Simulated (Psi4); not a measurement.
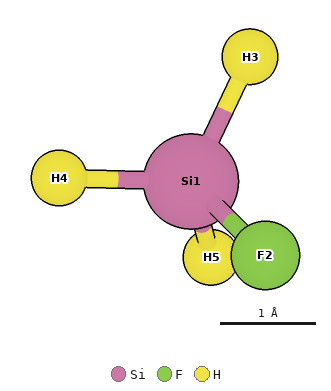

**Figure 1.** The input geometry (ball-and-stick view, seen at a tilt; atoms are numbered from 1 in the order of the input). Bond lengths as drawn: F–Si 1.61 Å and H–Si 1.45 Å.

Geometry relaxation, with input and output: SiH$_{3}$F

- system: SiH$_{3}$F
- method: HF/STO-3G, RHF (Psi4 1.11)

The geometry comes from this level: GFN2-xTB.

## Input (fh3si_ase.py)
```python
import numpy as np
from ase.calculators.psi4 import Psi4
from ase.io import read
from ase.optimize import BFGSLineSearch

atoms = read('fh3si.xyz')
calc = Psi4(atoms=atoms, method='hf', basis='STO-3G', memory='1600MB', num_threads=1, charge=0, multiplicity=1, label='calc', reference='rhf')
atoms.calc = calc

opt = BFGSLineSearch(atoms)
done = opt.run(fmax=0.01, steps=60)
print('converged:', done)
for s, p in zip(atoms.symbols, atoms.positions):
    print(f'{s:2s} {p[0]:12.6f} {p[1]:12.6f} {p[2]:12.6f}')
```

## File fh3si.xyz
```
5
FH3Si
Si    -0.000700     0.001210    -0.093590
F      0.010860    -0.019140     1.511980
H      1.400270     0.011030    -0.482220
H     -0.709280     1.218920    -0.453380
H     -0.701150    -1.212020    -0.482790
```

Run on 1 thread of Intel Xeon (Granite Rapids), 12 GiB of memory available, shared host.

Launch command:
```bash
python fh3si_ase.py
```

## Output
```
gradient() will perform analytic gradient computation.

   => Loading Basis Set <=

    Name: STO-3G
    Role: ORBITAL
    Keyword: BASIS

         ---------------------------------------------------------
                                   SCF
                              RHF Reference
                        1 Threads,   1525 MiB Core
         ---------------------------------------------------------

  ==> Geometry <==

    Molecular point group: c1
    Full point group: C1

    Geometry (in Angstrom), charge = 0, multiplicity = 1:

       Center              X                  Y                   Z               Mass
    ------------   -----------------  -----------------  -----------------  -----------------
         SI          -0.004121658358     0.007305992774    -0.588483352724    27.976926534650
         F            0.007248457501    -0.012850421976     1.035123028503    18.998403162730
         H            1.335438125867     0.017896003871    -1.068243167545     1.007825032230
         H           -0.682791397726     1.173607056900    -1.039924207150     1.007825032230
         H           -0.674870610370    -1.152073325300    -1.068702607808     1.007825032230

  Running in c1 symmetry.

  Rotational constants: A =      3.09190  B =      0.46609  C =      0.46608 [cm^-1]
  Rotational constants: A =  92692.86257  B =  13972.94819  C =  13972.82602 [MHz]
  Nuclear repulsion =   63.107926771941329

  Charge       = 0
  Multiplicity = 1
  Electrons    = 26
  Nalpha       = 13
  Nbeta        = 13

  ==> Algorithm <==

  SCF Algorithm Type is DF.
  DIIS enabled.
  MOM disabled.
  Fractional occupation disabled.
  Guess Type is SAD.
  Energy threshold   = 1.00e-08
  Density threshold  = 1.00e-08
  Integral threshold = 1.00e-12

  ==> Primary Basis <==

  Basis Set: STO-3G
    Blend: STO-3G
    Number of shells: 11
    Number of basis functions: 17
    Number of Cartesian functions: 17
    Spherical Harmonics?: true
    Max angular momentum: 1

   => Loading Basis Set <=

    Name: (STO-3G AUX)
    Role: JKFIT
    Keyword: DF_BASIS_SCF

  ==> Integral Setup <==

  DFHelper Memory: AOs need 0.001 GiB; user supplied 1.118 GiB.
  SCF_SUBTYPE=INCORE selected. In-core MEM_DF algorithm will be used.
  Using in-core AOs.

  ==> MemDFJK: Density-Fitted J/K Matrices <==

    J tasked:                   Yes
    K tasked:                   Yes
    wK tasked:                   No
    Memory [MiB]:              1144
    Algorithm:                 Core
    Schwarz Cutoff:           1E-12
    Mask sparsity (%):       0.6920
    Fitting Condition:        1E-10

   => Auxiliary Basis Set <=

  Basis Set: (STO-3G AUX)
    Blend: DEF2-UNIVERSAL-JKFIT
    Number of shells: 81
    Number of basis functions: 259
    Number of Cartesian functions: 308
    Spherical Harmonics?: true
    Max angular momentum: 4

  Minimum eigenvalue in the overlap matrix is 2.7827285810E-01.
  Reciprocal condition number of the overlap matrix is 1.4369268554E-01.
    Using symmetric orthogonalization.

  ==> Pre-Iterations <==

  SCF Guess: Superposition of Atomic Densities via on-the-fly atomic UHF (no occupation information).

   -------------------------
    Irrep   Nso     Nmo
   -------------------------
     A         17      17
   -------------------------
    Total      17      17
   -------------------------

  ==> Iterations <==

                           Total Energy        Delta E     RMS |[F,P]|

   @DF-RHF iter SAD:  -383.86214476454114   -3.83862e+02   0.00000e+00
   @DF-RHF iter   1:  -385.34755254004193   -1.48541e+00   1.19718e-02 ADIIS/DIIS
   @DF-RHF iter   2:  -385.39001294451538   -4.24604e-02   2.32358e-03 ADIIS/DIIS
   @DF-RHF iter   3:  -385.39146547700597   -1.45253e-03   7.46582e-04 ADIIS/DIIS
   @DF-RHF iter   4:  -385.39171261752597   -2.47141e-04   7.29092e-05 DIIS
   @DF-RHF iter   5:  -385.39171471614208   -2.09862e-06   8.37273e-06 DIIS
   @DF-RHF iter   6:  -385.39171473640079   -2.02587e-08   7.92845e-07 DIIS
   @DF-RHF iter   7:  -385.39171473658291   -1.82126e-10   5.24242e-08 DIIS
   @DF-RHF iter   8:  -385.39171473658365   -7.38964e-13   4.21973e-09 DIIS
  Energy and wave function converged.

  ==> Post-Iterations <==

    Orbital Energies [Eh]
    ---------------------

    Doubly Occupied:

       1A    -68.015087     2A    -25.824151     3A     -5.997917
       4A     -4.023760     5A     -4.023105     6A     -4.023105
       7A     -1.427004     8A     -0.698501     9A     -0.498414
      10A     -0.498408    11A     -0.451407    12A     -0.391014
      13A     -0.391012

    Virtual:

      14A      0.501398    15A      0.557108    16A      0.584333
      17A      0.584363

    Final Occupation by Irrep:
              A
    DOCC [    13 ]
    NA   [    13 ]
    NB   [    13 ]

  @DF-RHF Final Energy:  -385.39171473658365

   => Energetics <=

    Nuclear Repulsion Energy =             63.1079267719413295
    One-Electron Energy =                -664.4735124171559164
    Two-Electron Energy =                 215.9738709086309143
    Total Energy =                       -385.3917147365835945

Computation Completed

Properties will be evaluated at   0.000000,   0.000000,   0.000000 [a0]

Properties computed using the SCF density matrix

 Multipole Moments:

 ------------------------------------------------------------------------------------
     Multipole            Electronic (a.u.)      Nuclear  (a.u.)        Total (a.u.)
 ------------------------------------------------------------------------------------

 L = 1.  Multiply by 2.5417464519 to convert [e a0] to [Debye]
 Dipole X            :          0.0249391           -0.0277619           -0.0028229
 Dipole Y            :         -0.0442578            0.0492460            0.0049881
 Dipole Z            :          3.5666749           -3.9675361           -0.4008612
 Magnitude           :                                                    0.4009021

 ------------------------------------------------------------------------------------

	total time  =          0 seconds =       0.00 minutes

         ------------------------------------------------------------
                                   SCF GRAD
         ------------------------------------------------------------

  ==> Geometry <==

    Molecular point group: c1
    Full point group: C1

    Geometry (in Angstrom), charge = 0, multiplicity = 1:

       Center              X                  Y                   Z               Mass
    ------------   -----------------  -----------------  -----------------  -----------------
         SI          -0.004121658358     0.007305992774    -0.588483352724    27.976926534650
         F            0.007248457501    -0.012850421976     1.035123028503    18.998403162730
         H            1.335438125867     0.017896003871    -1.068243167545     1.007825032230
         H           -0.682791397726     1.173607056900    -1.039924207150     1.007825032230
         H           -0.674870610370    -1.152073325300    -1.068702607808     1.007825032230

  Nuclear repulsion =   63.107926771941329

  ==> Basis Set <==

  Basis Set: STO-3G
    Blend: STO-3G
    Number of shells: 11
    Number of basis functions: 17
    Number of Cartesian functions: 17
    Spherical Harmonics?: true
    Max angular momentum: 1

  ==> DFJKGrad: Density-Fitted SCF Gradients <==

    Gradient:                    1
    J tasked:                  Yes
    K tasked:                  Yes
    wK tasked:                  No
    Integrals threads:           1
    Memory [MiB]:             1144
    Schwarz Cutoff:          1E-12
    Fitting Condition:       1E-10

   => Auxiliary Basis Set <=

  Basis Set: (STO-3G AUX)
    Blend: DEF2-UNIVERSAL-JKFIT
    Number of shells: 81
    Number of basis functions: 259
    Number of Cartesian functions: 308
    Spherical Harmonics?: true
    Max angular momentum: 4

  -Total Gradient:
     Atom            X                  Y                   Z
    ------   -----------------  -----------------  -----------------
       1       -0.000009512558     0.000005932215    -0.000096804744
       2        0.000004159584    -0.000006008079     0.000066533369
       3       -0.000004820497     0.000004644691     0.000011955197
       4        0.000009146683    -0.000015704703     0.000005249498
       5        0.000001026788     0.000011135875     0.000013066680

	total time  =          0 seconds =       0.00 minutes
```

## Trajectory as extended XYZ (Å, eV, eV/Å), 10 frames, from step=0 to step=9
```
5
Properties=species:S:1:pos:R:3:forces:R:3 step=0 energy=-10486.90860
Si   -0.0007    0.0012   -0.0936   -0.0026   0.0030  -0.1616
F     0.0109   -0.0191    1.5120    0.0052  -0.0101   1.0299
H     1.4003    0.0110   -0.4822   -0.9534  -0.0008  -0.2853
H    -0.7093    1.2189   -0.4534    0.4784  -0.8221  -0.2990
H    -0.7012   -1.2120   -0.4828    0.4724   0.8301  -0.2840
5
Properties=species:S:1:pos:R:3:forces:R:3 step=1 energy=-10486.69144
Si   -0.0010    0.0017   -0.1381    0.0572  -0.0828   5.5185
F     0.0113   -0.0200    1.5866   -0.0237   0.0408  -3.1438
H     1.3049    0.0112   -0.5391    1.7265   0.0157  -0.8010
H    -0.6615    1.1369   -0.5116   -0.8889   1.5271  -0.7695
H    -0.6540   -1.1288   -0.5395   -0.8710  -1.5008  -0.8041
5
Properties=species:S:1:pos:R:3:forces:R:3 step=2 energy=-10486.97464
Si   -0.0008    0.0014   -0.1081    0.0164  -0.0254   1.7913
F     0.0110   -0.0194    1.5363   -0.0058   0.0092  -0.5487
H     1.3692    0.0111   -0.5008   -0.1751   0.0038  -0.4141
H    -0.6937    1.1922   -0.4724    0.0819  -0.1411  -0.4145
H    -0.6858   -1.1849   -0.5013    0.0826   0.1534  -0.4139
5
Properties=species:S:1:pos:R:3:forces:R:3 step=3 energy=-10486.63557
Si   -0.0002    0.0004   -0.0510   -0.0419   0.0712  -5.5724
F     0.0102   -0.0183    1.4802    0.0293  -0.0516   4.1023
H     1.2547    0.0126   -0.6763    0.9911  -0.0033   0.4836
H    -0.6379    1.0963   -0.6493   -0.4924   0.8467   0.5031
H    -0.6305   -1.0845   -0.6767   -0.4862  -0.8630   0.4833
5
Properties=species:S:1:pos:R:3:forces:R:3 step=4 energy=-10487.03284
Si   -0.0006    0.0011   -0.0921    0.0018  -0.0018   0.0951
F     0.0108   -0.0191    1.5206    0.0027  -0.0051   0.5039
H     1.3371    0.0115   -0.5499    0.2276   0.0025  -0.2019
H    -0.6781    1.1654   -0.5219   -0.1172   0.2014  -0.1952
H    -0.6703   -1.1568   -0.5503   -0.1148  -0.1970  -0.2019
5
Properties=species:S:1:pos:R:3:forces:R:3 step=5 energy=-10487.01154
Si   -0.0005    0.0011   -0.0986   -0.0101   0.0090  -0.4033
F     0.0108   -0.0192    1.5408   -0.0044   0.0085  -0.7066
H     1.3446    0.0122   -0.6171   -0.4452  -0.0068   0.3719
H    -0.6827    1.1732   -0.5886    0.2317  -0.3975   0.3647
H    -0.6747   -1.1630   -0.6176    0.2280   0.3869   0.3733
5
Properties=species:S:1:pos:R:3:forces:R:3 step=6 energy=-10487.04275
Si   -0.0006    0.0011   -0.0945   -0.0025   0.0019  -0.0600
F     0.0108   -0.0191    1.5279    0.0000   0.0000   0.0480
H     1.3398    0.0118   -0.5740   -0.0214  -0.0009   0.0033
H    -0.6797    1.1682   -0.5458    0.0119  -0.0202   0.0049
H    -0.6719   -1.1590   -0.5745    0.0120   0.0192   0.0038
5
Properties=species:S:1:pos:R:3:forces:R:3 step=7 energy=-10487.04280
Si   -0.0007    0.0011   -0.0949    0.0128  -0.0069   0.0031
F     0.0109   -0.0191    1.5287   -0.0009   0.0007  -0.0020
H     1.3392    0.0116   -0.5747   -0.0075   0.0001   0.0017
H    -0.6791    1.1673   -0.5463   -0.0039   0.0057  -0.0021
H    -0.6713   -1.1584   -0.5751   -0.0005   0.0004  -0.0006
5
Properties=species:S:1:pos:R:3:forces:R:3 step=8 energy=-10487.04273
Si   -0.0001    0.0008   -0.0950   -0.0761   0.0406   0.0171
F     0.0102   -0.0188    1.5288    0.0042  -0.0021  -0.0125
H     1.3377    0.0119   -0.5747    0.0486  -0.0023  -0.0150
H    -0.6800    1.1679   -0.5467    0.0207  -0.0298   0.0112
H    -0.6718   -1.1578   -0.5753    0.0027  -0.0064  -0.0009
5
Properties=species:S:1:pos:R:3:forces:R:3 step=9 energy=-10487.04281
Si   -0.0006    0.0011   -0.0949    0.0005  -0.0003   0.0050
F     0.0108   -0.0191    1.5287   -0.0002   0.0003  -0.0034
H     1.3390    0.0117   -0.5747    0.0003  -0.0002  -0.0006
H    -0.6793    1.1674   -0.5464   -0.0005   0.0008  -0.0003
H    -0.6713   -1.1583   -0.5751   -0.0001  -0.0006  -0.0007
```

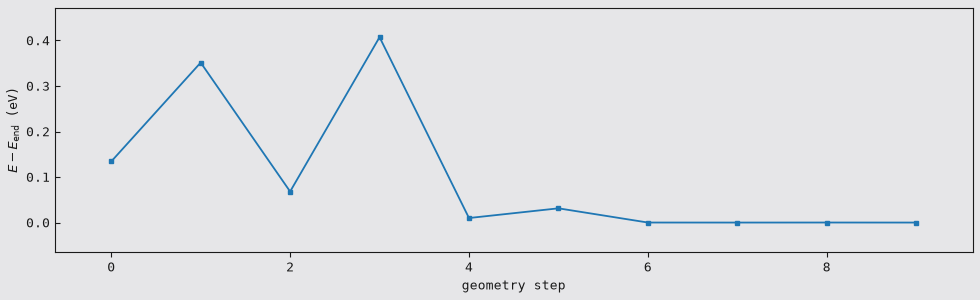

**Figure 2.** Progress of the relaxation, step by step (steps are counted from 0).

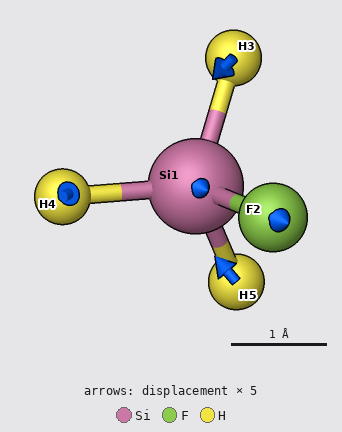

**Figure 3.** The starting structure with the displacements as blue arrows, magnified 5 times (ball-and-stick view, seen at a tilt). The two geometries are laid on each other by the best rigid fit. The energy falls by 0.134 eV in 9 geometry steps. Largest force component: 1 eV/Å at the start, 0.005 eV/Å at the end. The largest moves after the best rigid fit, 0.073 Å, are those of H3, H4 and H5. Largest moves by element: H 0.073 Å, F 0.069 Å, Si 0.051 Å. Among the contacts that change: Si1–H3 1.454 → 1.423 Å, Si1–F2 1.606 → 1.624 Å. Among the angles that change: F2–Si1–H3 105.1° → 109.3°, H3–Si1–H4 113.4° → 109.6°. (Atoms are counted from 1 in the order of the input.)

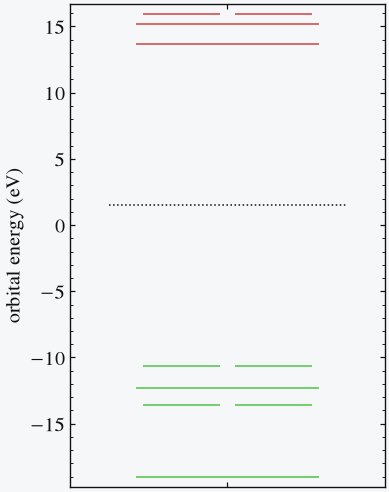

**Figure 4.** Orbital energies near the frontier; the dotted line parts filled from empty levels, and levels within 0.02 eV of each other stand side by side. Highest filled −10.64 eV, lowest empty 13.64 eV, 24.28 eV apart.

## Key numbers

- outcome: converged
- total energy: −385.391715 hartree
- basis functions: 17
- HOMO: −10.64 eV
- LUMO: 13.64 eV
- dipole moment: 1.02 D
- wall time: 5.1 s
- peak memory: 0.21 GiB
